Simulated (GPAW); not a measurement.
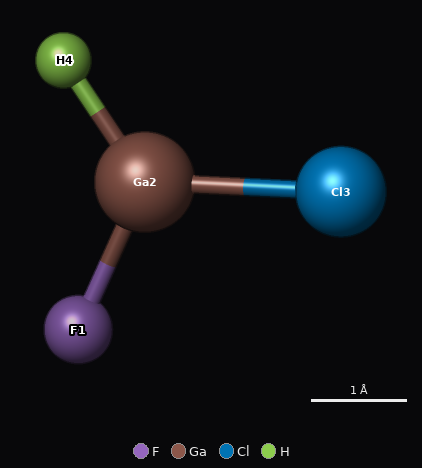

Figure 1. The input geometry (ball-and-stick view, seen at an oblique angle; atoms are numbered from 1 in the order of the input). Sticks mark near contacts. Bond lengths as drawn: Cl–Ga 2.12 Å, F–Ga 1.74 Å and Ga–H 1.54 Å.

## Property calculation of GaHClF

GaHClF, SMILES [F][GaH][Cl], computed with PBE/dzp, RKS, scalar-relativistic datasets (GPAW 26.7.0).

The geometry comes from this level: PBE0-D4/def2-TZVP.

**Input (ClFGaH.py)**
```python
import numpy as np
from ase import Atoms
from ase.units import Debye
from gpaw import GPAW

# Set up the molecule
atoms = Atoms(["F", "Ga", "Cl", "H"],
    positions=[[ -1.686800,   0.040400,   0.266300],
               [  0.024200,   0.133600,  -0.059000],
               [  1.066200,  -1.658900,   0.391700],
               [  0.652000,   1.424600,  -0.619400]])
atoms.center(vacuum=4.5)

# GPAW settings
calculator = GPAW(mode="lcao", basis="dzp", h=0.18, xc="PBE", maxiter=150, txt="-")
atoms.calc = calculator

energy = atoms.get_potential_energy()
print(f"Energy                  {energy:.5f} eV")
forces = atoms.get_forces()
print("Forces (eV/Ang)")
for symbol, f in zip(atoms.symbols, forces):
    print(f'{symbol:2} {f[0]:9.4f} {f[1]:9.4f} {f[2]:9.4f}')
dipole = atoms.get_dipole_moment() / Debye
print(f"Dipole                  {np.linalg.norm(dipole):.3f} D")
homo, lumo = calculator.get_homo_lumo()
print(f"HOMO: {homo:.3f} eV")
print(f"LUMO = {lumo:.3f} eV")
print(f"Gap = {lumo - homo:.3f} eV")
```

Hardware: 1 thread of AMD EPYC (Zen 3), 192 GiB of memory available, shared host.

Launch command:
```bash
python3 -u ClFGaH.py | tee ClFGaH.out
```

**Log**
```
__  _  _
 | _ |_)|_||  |
 |__||  | ||/\| - 26.7.0

units:  Angstrom and eV
cores:  1
OpenMP: False

Versions:
  Python: 3.12.14
  ASE:    3.29.0
  Numpy:  2.5.5
  Scipy:  1.18.1
  Libxc:  7.0.0

        _gpaw.cpython-312-x86_64-linux-gnu.so

Input parameters:
  mode=LCAO(),
  basis={'default': 'dzp'},
  h=0.18,
  maxiter=150,
  xc=XC(name='PBE')
        .----------------------------.
       /|                            |
      / |                            |
     /  |                            |
    /   |                            |
   /    |                            |
  /     |                            |
 *      |                            |
 |      |                            |
 |      |       F   GaH              |
 |      |             Cl             |
 |      |                            |
 |      .----------------------------.
 |     /                            /
 |    /                            /
 |   /                            /
 |  /                            /
 | /                            /
 |/                            /
 *----------------------------*

Atoms  # Å, Bohr magnetons
|   | symbol |        x |        y |        z |    initial magnetic moments |
|---|--------|----------|----------|----------|-----------------------------|
| 0 |      F | 4.500000 | 6.199300 | 5.385700 | ( 0.0000,  0.0000,  0.0000) |
| 1 |     Ga | 6.211000 | 6.292500 | 5.060400 | ( 0.0000,  0.0000,  0.0000) |
| 2 |     Cl | 7.253000 | 4.500000 | 5.511100 | ( 0.0000,  0.0000,  0.0000) |
| 3 |      H | 6.838800 | 7.583500 | 4.500000 | ( 0.0000,  0.0000,  0.0000) |

Unit cell  # Å
| periodic |         x |         y |         z |   lengths |    angles |
|----------|-----------|-----------|-----------|-----------|-----------|
|       no | 11.753000 |  0.000000 |  0.000000 | 11.753000 | 90.000000 |
|       no |  0.000000 | 12.083500 |  0.000000 | 12.083500 | 90.000000 |
|       no |  0.000000 |  0.000000 | 10.011100 | 10.011100 | 90.000000 |

Number of symmetries: 1
Symmetry operations  # r_c * U_cc + t_c -> r_c
|   | kind |            matrix            |
|---|------|------------------------------|
| 0 |  E   |  1, 0, 0,  0, 1, 0,  0, 0, 1 |

BZ-sampling:
  Number of BZ points: 1
  Number of IBZ points: 1

  Monkhorst-Pack size: [1, 1, 1]
  Monkhorst-Pack shift: [0, 0, 0]

K-points  # in reciprocal-cell coordinates
|   |                                coordinates |     weight |
|---|--------------------------------------------|------------|
| 0 | (  0.00000000,   0.00000000,   0.00000000) | 1.00000000 |

basis functions: 44
Spin-components: 1 (collinear spins)
Bands:           13
Projectors:      18
Spin-degeneracy: 2
Datatype:        <class 'float'>

  Storage: CPU
  Wave functions: 4_576 bytes (4_576 per core)

Parallelization:
  kpt:    1
  domain: 1
  band:   1

Density:
  Valence electrons: 18.0
  Components: 1
  Grid points: [64 68 56]
  Charge: 0.0  # |e|

Potential:
  Grid points: [64 68 56]

species:
  F:
    name:    Fluorine
    Z:       9.0
    valence: 7
    core:    2
    charge:  0.0  # [|e|]
    file:    F.PBE.gz
    compensation charges:
      type: gauss
      rc: 0.20  # [Å]
      lmax: 2
    cutoffs:
      filter: 1.14  # [Å]
      core: 0.74  # [Å]
    projectors
    | kind |    occ | energy [eV] | rcut [Å] |
    |------|--------|-------------|----------|
    |   2s |  2.000 |     -29.898 |    0.635 |
    |   2p |  5.000 |     -11.110 |    0.635 |
    |    s |        |      -2.687 |    0.635 |
    |    p |        |      16.102 |    0.635 |
    |    d |        |       0.000 |    0.635 |

    LCAO basis set for F:
      Name: dzp
      File: F.dzp.basis.gz
      Number of radial functions: 5
      Number of spherical harmonics: 13
        l=0, rc=3.8594 Bohr: 2s-sz confined orbital
        l=1, rc=4.8750 Bohr: 2p-sz confined orbital
        l=0, rc=2.0156 Bohr: 2s-dz split-valence wave
        l=1, rc=2.6094 Bohr: 2p-dz split-valence wave
        l=2, rc=4.8750 Bohr: d-type Gaussian polarization
      Number of RI-basis functions 0

  Ga:
    name:    Gallium
    Z:       31.0
    valence: 3
    core:    28
    charge:  0.0  # [|e|]
    file:    Ga.PBE.gz
    compensation charges:
      type: gauss
      rc: 0.37  # [Å]
      lmax: 2
    cutoffs:
      filter: 2.06  # [Å]
      core: 4.17  # [Å]
    projectors
    | kind |    occ | energy [eV] | rcut [Å] |
    |------|--------|-------------|----------|
    |   4s |  2.000 |      -8.945 |    1.164 |
    |   4p |  1.000 |      -2.580 |    1.164 |
    |    s |        |      18.266 |    1.164 |
    |    p |        |      24.631 |    1.164 |
    |    d |        |       0.000 |    1.164 |

    LCAO basis set for Ga:
      Name: dzp
      File: Ga.dzp.basis.gz
      Number of radial functions: 5
      Number of spherical harmonics: 13
        l=0, rc=7.2656 Bohr: 4s-sz confined orbital
        l=1, rc=10.3438 Bohr: 4p-sz confined orbital
        l=0, rc=4.1406 Bohr: 4s-dz split-valence wave
        l=1, rc=6.0938 Bohr: 4p-dz split-valence wave
        l=2, rc=10.3438 Bohr: d-type Gaussian polarization
      Number of RI-basis functions 0

  Cl:
    name:    Chlorine
    Z:       17.0
    valence: 7
    core:    10
    charge:  0.0  # [|e|]
    file:    Cl.PBE.gz
    compensation charges:
      type: gauss
      rc: 0.25  # [Å]
      lmax: 2
    cutoffs:
      filter: 1.40  # [Å]
      core: 1.49  # [Å]
    projectors
    | kind |    occ | energy [eV] | rcut [Å] |
    |------|--------|-------------|----------|
    |   3s |  2.000 |     -20.689 |    0.794 |
    |   3p |  5.000 |      -8.594 |    0.794 |
    |    s |        |       6.523 |    0.794 |
    |    p |        |      18.617 |    0.794 |
    |    d |        |       0.000 |    0.794 |

    LCAO basis set for Cl:
      Name: dzp
      File: Cl.dzp.basis.gz
      Number of radial functions: 5
      Number of spherical harmonics: 13
        l=0, rc=5.1719 Bohr: 3s-sz confined orbital
        l=1, rc=6.2656 Bohr: 3p-sz confined orbital
        l=0, rc=2.8281 Bohr: 3s-dz split-valence wave
        l=1, rc=3.5156 Bohr: 3p-dz split-valence wave
        l=2, rc=6.2656 Bohr: d-type Gaussian polarization
      Number of RI-basis functions 0

  H:
    name:    Hydrogen
    Z:       1.0
    valence: 1
    core:    0
    charge:  0.0  # [|e|]
    file:    H.PBE.gz
    compensation charges:
      type: gauss
      rc: 0.15  # [Å]
      lmax: 2
    cutoffs:
      filter: 0.85  # [Å]
      core: 0.53  # [Å]
    projectors
    | kind |    occ | energy [eV] | rcut [Å] |
    |------|--------|-------------|----------|
    |   1s |  1.000 |      -6.494 |    0.476 |
    |    s |        |      20.717 |    0.476 |
    |    p |        |       0.000 |    0.476 |

    LCAO basis set for H:
      Name: dzp
      File: H.dzp.basis.gz
      Number of radial functions: 3
      Number of spherical harmonics: 5
        l=0, rc=6.4219 Bohr: 1s-sz confined orbital
        l=0, rc=3.6094 Bohr: 1s-dz split-valence wave
        l=1, rc=6.4219 Bohr: p-type Gaussian polarization
      Number of RI-basis functions 0

Reference energy: -68166.191872  # eV

eigensolver:
  <gpaw.new.lcao.eigensolver.LCAOEigensolver object at 0x71235458ef00>
density mixing:
  MSR1-Mixer
  Pratt-step length: 0.05
  Maximum mixing coefficient: 0.75
  Old densities: 10
  SVD Regularization: 0.005
  Good broyden scale: 1.0
  Trust region scale: 1.0
  Backstep threshold: 4.0
  History deletion threshold: 6.0
  Fourier metric: weight=20.0, sigma=0.015

occupation numbers:
  # Zero width

FastPoissonSolver using
    Stencil: 6*3+1=19 point O(h^6) finite-difference Laplacian
    FFT axes: []
    FST axes: [np.int64(2), np.int64(0), np.int64(1)]

xc functional:
  name: PBE with 2 nearest neighbor stencil
interpolation: tri-quintic # 5. degree polynomial

        .----------------------------.
       /|                            |
      / |                            |
     /  |                            |
    /   |                            |
   /    |                            |
  /     |                            |
 *      |                            |
 |      |                            |
 |      |       F   GaH              |
 |      |             Cl             |
 |      |                            |
 |      .----------------------------.
 |     /                            /
 |    /                            /
 |   /                            /
 |  /                            /
 | /                            /
 |/                            /
 *----------------------------*

Atoms  # Å, Bohr magnetons
|   | symbol |        x |        y |        z |    initial magnetic moments |
|---|--------|----------|----------|----------|-----------------------------|
| 0 |      F | 4.500000 | 6.199300 | 5.385700 | ( 0.0000,  0.0000,  0.0000) |
| 1 |     Ga | 6.211000 | 6.292500 | 5.060400 | ( 0.0000,  0.0000,  0.0000) |
| 2 |     Cl | 7.253000 | 4.500000 | 5.511100 | ( 0.0000,  0.0000,  0.0000) |
| 3 |      H | 6.838800 | 7.583500 | 4.500000 | ( 0.0000,  0.0000,  0.0000) |

Unit cell  # Å
| periodic |         x |         y |         z |   lengths |    angles |
|----------|-----------|-----------|-----------|-----------|-----------|
|       no | 11.753000 |  0.000000 |  0.000000 | 11.753000 | 90.000000 |
|       no |  0.000000 | 12.083500 |  0.000000 | 12.083500 | 90.000000 |
|       no |  0.000000 |  0.000000 | 10.011100 | 10.011100 | 90.000000 |

Number of symmetries: 1
Symmetry operations  # r_c * U_cc + t_c -> r_c
|   | kind |            matrix            |
|---|------|------------------------------|
| 0 |  E   |  1, 0, 0,  0, 1, 0,  0, 0, 1 |

BZ-sampling:
  Number of BZ points: 1
  Number of IBZ points: 1

  Monkhorst-Pack size: [1, 1, 1]
  Monkhorst-Pack shift: [0, 0, 0]

K-points  # in reciprocal-cell coordinates
|   |                                coordinates |     weight |
|---|--------------------------------------------|------------|
| 0 | (  0.00000000,   0.00000000,   0.00000000) | 1.00000000 |

basis functions: 44
Spin-components: 1 (collinear spins)
Bands:           13
Projectors:      18
Spin-degeneracy: 2
Datatype:        <class 'float'>

  Storage: CPU
  Wave functions: 4_576 bytes (4_576 per core)

Parallelization:
  kpt:    1
  domain: 1
  band:   1

Density:
  Valence electrons: 18.0
  Components: 1
  Grid points: [64 68 56]
  Charge: 0.0  # |e|

Potential:
  Grid points: [64 68 56]

species:
  F:
    name:    Fluorine
    Z:       9.0
    valence: 7
    core:    2
    charge:  0.0  # [|e|]
    file:    F.PBE.gz
    compensation charges:
      type: gauss
      rc: 0.20  # [Å]
      lmax: 2
    cutoffs:
      filter: 1.14  # [Å]
      core: 0.74  # [Å]
    projectors
    | kind |    occ | energy [eV] | rcut [Å] |
    |------|--------|-------------|----------|
    |   2s |  2.000 |     -29.898 |    0.635 |
    |   2p |  5.000 |     -11.110 |    0.635 |
    |    s |        |      -2.687 |    0.635 |
    |    p |        |      16.102 |    0.635 |
    |    d |        |       0.000 |    0.635 |

    LCAO basis set for F:
      Name: dzp
      File: F.dzp.basis.gz
      Number of radial functions: 5
      Number of spherical harmonics: 13
        l=0, rc=3.8594 Bohr: 2s-sz confined orbital
        l=1, rc=4.8750 Bohr: 2p-sz confined orbital
        l=0, rc=2.0156 Bohr: 2s-dz split-valence wave
        l=1, rc=2.6094 Bohr: 2p-dz split-valence wave
        l=2, rc=4.8750 Bohr: d-type Gaussian polarization
      Number of RI-basis functions 0

  Ga:
    name:    Gallium
    Z:       31.0
    valence: 3
    core:    28
    charge:  0.0  # [|e|]
    file:    Ga.PBE.gz
    compensation charges:
      type: gauss
      rc: 0.37  # [Å]
      lmax: 2
    cutoffs:
      filter: 2.06  # [Å]
      core: 4.17  # [Å]
    projectors
    | kind |    occ | energy [eV] | rcut [Å] |
    |------|--------|-------------|----------|
    |   4s |  2.000 |      -8.945 |    1.164 |
    |   4p |  1.000 |      -2.580 |    1.164 |
    |    s |        |      18.266 |    1.164 |
    |    p |        |      24.631 |    1.164 |
    |    d |        |       0.000 |    1.164 |

    LCAO basis set for Ga:
      Name: dzp
      File: Ga.dzp.basis.gz
      Number of radial functions: 5
      Number of spherical harmonics: 13
        l=0, rc=7.2656 Bohr: 4s-sz confined orbital
        l=1, rc=10.3438 Bohr: 4p-sz confined orbital
        l=0, rc=4.1406 Bohr: 4s-dz split-valence wave
        l=1, rc=6.0938 Bohr: 4p-dz split-valence wave
        l=2, rc=10.3438 Bohr: d-type Gaussian polarization
      Number of RI-basis functions 0

  Cl:
    name:    Chlorine
    Z:       17.0
    valence: 7
    core:    10
    charge:  0.0  # [|e|]
    file:    Cl.PBE.gz
    compensation charges:
      type: gauss
      rc: 0.25  # [Å]
      lmax: 2
    cutoffs:
      filter: 1.40  # [Å]
      core: 1.49  # [Å]
    projectors
    | kind |    occ | energy [eV] | rcut [Å] |
    |------|--------|-------------|----------|
    |   3s |  2.000 |     -20.689 |    0.794 |
    |   3p |  5.000 |      -8.594 |    0.794 |
    |    s |        |       6.523 |    0.794 |
    |    p |        |      18.617 |    0.794 |
    |    d |        |       0.000 |    0.794 |

    LCAO basis set for Cl:
      Name: dzp
      File: Cl.dzp.basis.gz
      Number of radial functions: 5
      Number of spherical harmonics: 13
        l=0, rc=5.1719 Bohr: 3s-sz confined orbital
        l=1, rc=6.2656 Bohr: 3p-sz confined orbital
        l=0, rc=2.8281 Bohr: 3s-dz split-valence wave
        l=1, rc=3.5156 Bohr: 3p-dz split-valence wave
        l=2, rc=6.2656 Bohr: d-type Gaussian polarization
      Number of RI-basis functions 0

  H:
    name:    Hydrogen
    Z:       1.0
    valence: 1
    core:    0
    charge:  0.0  # [|e|]
    file:    H.PBE.gz
    compensation charges:
      type: gauss
      rc: 0.15  # [Å]
      lmax: 2
    cutoffs:
      filter: 0.85  # [Å]
      core: 0.53  # [Å]
    projectors
    | kind |    occ | energy [eV] | rcut [Å] |
    |------|--------|-------------|----------|
    |   1s |  1.000 |      -6.494 |    0.476 |
    |    s |        |      20.717 |    0.476 |
    |    p |        |       0.000 |    0.476 |

    LCAO basis set for H:
      Name: dzp
      File: H.dzp.basis.gz
      Number of radial functions: 3
      Number of spherical harmonics: 5
        l=0, rc=6.4219 Bohr: 1s-sz confined orbital
        l=0, rc=3.6094 Bohr: 1s-dz split-valence wave
        l=1, rc=6.4219 Bohr: p-type Gaussian polarization
      Number of RI-basis functions 0

Reference energy: -68166.191872  # eV

eigensolver:
  <gpaw.new.lcao.eigensolver.LCAOEigensolver object at 0x7123544b2480>
density mixing:
  MSR1-Mixer
  Pratt-step length: 0.05
  Maximum mixing coefficient: 0.75
  Old densities: 10
  SVD Regularization: 0.005
  Good broyden scale: 1.0
  Trust region scale: 1.0
  Backstep threshold: 4.0
  History deletion threshold: 6.0
  Fourier metric: weight=20.0, sigma=0.015

occupation numbers:
  # Zero width

FastPoissonSolver using
    Stencil: 6*3+1=19 point O(h^6) finite-difference Laplacian
    FFT axes: []
    FST axes: [np.int64(2), np.int64(0), np.int64(1)]

xc functional:
  name: PBE with 2 nearest neighbor stencil
interpolation: tri-quintic # 5. degree polynomial

Initialization done in: 4.606 s

convergence criteria:
- Maximum [total energy] change in last 3 cyles: 0.0005 eV / valence electron
- Maximum integral of absolute [dens]ity change: 0.0001 electrons / valence electron
- Maximum integral of absolute [eigenst]ate change: 4e-08 eV^2 / valence electron
maximum number of iterations: 150

SCF iterations
|iter     |     time |      energy | eigst |  dens |
|---------|----------|-------------|-------|-------|
|iter:   1| 00:00:04 |  -13.315673 |      c|       |
|iter:   2| 00:00:05 |  -13.051171 |      c| -0.91 |
|iter:   3| 00:00:06 |  -12.122054 |      c| -0.94 |
|iter:   4| 00:00:06 |  -12.086477 |      c| -1.40 |
|iter:   5| 00:00:07 |  -12.074745 |      c| -1.76 |
|iter:   6| 00:00:08 |  -12.074078 |      c| -2.34 |
|iter:   7| 00:00:08 |  -12.074049c|      c| -2.98 |
|iter:   8| 00:00:09 |  -12.074047c|      c| -3.47 |
|iter:   9| 00:00:09 |  -12.074047c|      c| -4.14c|

Converged in 9 steps
SCF loop duration: 5.011 s (0.557 s/step)
Energy contributions relative to reference atoms: (reference = -68166.191872)

Energy contributions:
  Kinetic:          48.656186
  Coulomb:         -44.318659
  Zero:              0.449737
  External:          0.000000
  Xc:              -16.861311
  Entropy:           0.000000
  Spinorbit:         0.000000
  ----------------------------
  Free energy:     -12.074047
  Extrapolated:    -12.074047

dipole moment: (0.276049, 0.274410, -0.143860)  # |e|*Ang

Fermi level: -4.835
Eigenvalues  # (at kpt = [0.000, 0.000, 0.000])
| band index |      eig [eV] | occ [0-2] |
|------------|---------------|-----------|
|          0 |       -27.893 |     2.000 |
|          1 |       -20.197 |     2.000 |
|          2 |       -12.095 |     2.000 |
|          3 |        -9.592 |     2.000 |
|          4 |        -9.484 |     2.000 |
|          5 |        -9.019 |     2.000 |
|          6 |        -8.192 |     2.000 |
|          7 |        -7.860 |     2.000 |
|          8 |        -7.571 |     2.000 |
|          9 |        -2.099 |     0.000 |
|         10 |        -1.556 |     0.000 |
|         11 |         0.636 |     0.000 |
|         12 |         3.281 |     0.000 |

Gap: 5.473 eV
Transition (v -> c):
  (s=0, k=0, n=8, [0.00, 0.00, 0.00]) -> (s=0, k=0, n=9, [0.00, 0.00, 0.00])
No difference between direct/indirect transitions
vacuum-level: 0.000  # V
Energy                  -12.07405 eV

Forces  # eV/Ang
|        x |        y |        z |
|----------|----------|----------|
| -2.90804 | -0.21202 |  0.61638 |  # F    0
|  2.10160 |  0.40989 | -0.50268 |  # Ga   1
|  0.48785 | -0.82738 |  0.23378 |  # Cl   2
|  0.31508 |  0.61242 | -0.25872 |  # H    3

Force computation time: 0.168  # s
Forces (eV/Ang)
F    -2.9080   -0.2120    0.6164
Ga    2.1016    0.4099   -0.5027
Cl    0.4878   -0.8274    0.2338
H     0.3151    0.6124   -0.2587
Dipole                  1.993 D
HOMO: -7.571 eV
LUMO = -2.099 eV
Gap = 5.473 eV
```

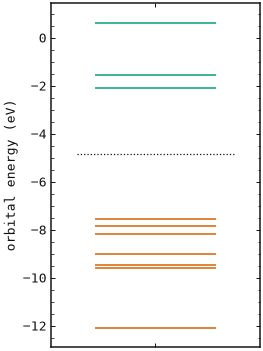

Figure 2. Orbital energies near the frontier; the dotted line parts filled from empty levels, and levels within 0.02 eV of each other stand side by side. Highest filled −7.57 eV, lowest empty −2.10 eV, 5.47 eV apart.

**Summary**

- outcome: converged
- energy relative to the program's reference atoms: −12.0740 eV
- basis functions: 44
- largest force: 2.980 eV/Å
- HOMO: −7.57 eV
- LUMO: −2.10 eV
- dipole moment: 1.99 D
- wall time: 10 s
- peak memory: 0.6 GiB
